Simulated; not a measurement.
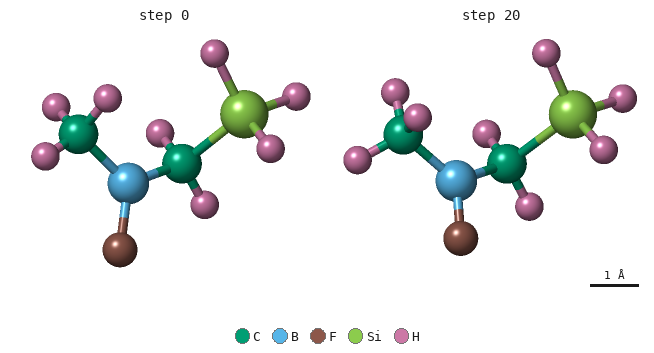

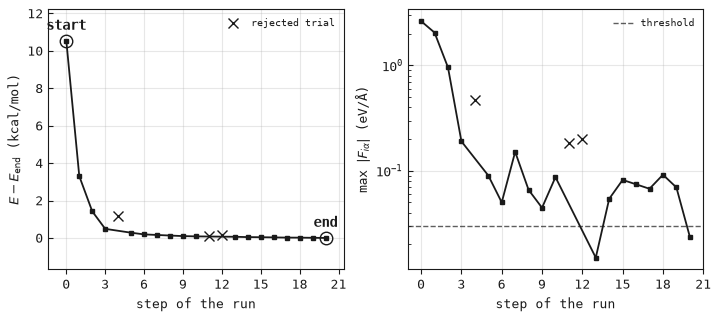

First and last geometry of a relaxation of C2H8BFSi (coarse preliminary run), with the history of the run. A ball-and-stick model, seen at a tilt.

The start comes from a force field.

Computed with an electronic-structure code, RKS PBE-D4/def2-SVP. (force threshold 0.03 eV/Å; at most 200 steps)

Question: Did the run converge, and what did it change?

Answer: It converged. An H atom moves most after the best rigid fit: 0.63 Å. Largest moves by element: H 0.63 Å, F 0.55 Å, B 0.09 Å, C 0.08 Å, Si 0.08 Å. Among the contacts that change: B–F 1.434 → 1.351 Å, C–H 1.190 → 1.110 Å, C–H 1.036 → 1.110 Å, C–Si 1.850 → 1.903 Å. Bond angles that change, for instance: B–C–H 108.3° → 114.3°, B–C–Si 114.5° → 109.8°, H–C–H 105.4° → 109.5°. Among other motions, groups turn about B–C by about 45°. Over 17 accepted moves (20 points after the start) the energy falls by 10.5 kcal/mol. Largest force component: 2.6 eV/Å at the start, 0.024 eV/Å at the end. The line search rejected the trial steps at points 4, 11, 12 of the run, counted from 0. The forces were under the threshold at step 13 (counted from 0), but the run went on from there. Cost: 15 s on 4 threads of Intel Xeon 6975P-C, with other jobs on the host.

```csv
step,"E − E(0), kcal/mol","largest force component, eV/Å",note
0,0.00,2.6330,
1,-7.23,2.0495,
2,-9.11,0.9572,
3,-10.05,0.1902,
4,-9.38,0.4708,rejected
5,-10.26,0.0901,
6,-10.35,0.0501,
7,-10.38,0.1511,
8,-10.41,0.0659,
9,-10.44,0.0446,
10,-10.45,0.0870,
11,-10.45,0.1844,rejected
12,-10.36,0.2025,rejected
13,-10.47,0.0150,
14,-10.49,0.0542,
15,-10.50,0.0819,
16,-10.51,0.0744,
17,-10.52,0.0675,
18,-10.52,0.0917,
19,-10.53,0.0695,
20,-10.54,0.0237,
```
